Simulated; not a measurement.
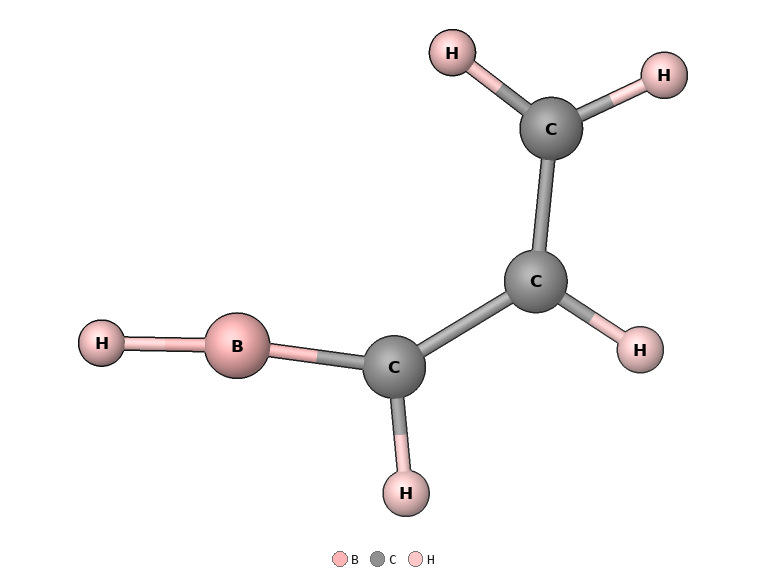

All atoms lie in one plane, which faces the viewer. The geometry was computed by an optimisation with PBE-D4/def2-SVP. No frequency run is at hand to confirm it as a minimum.

List the symmetry elements and name the point group.

It has 1 mirror plane, so the point group is Cs. The group has 2 operations. The geometry is achiral, and symmetry allows a dipole moment.

Cost: the run behind this (9 atoms in its input) took 13 s (wall time) on 2 threads of Intel Xeon Platinum 8259CL. The host was shared, and the program was a development build.
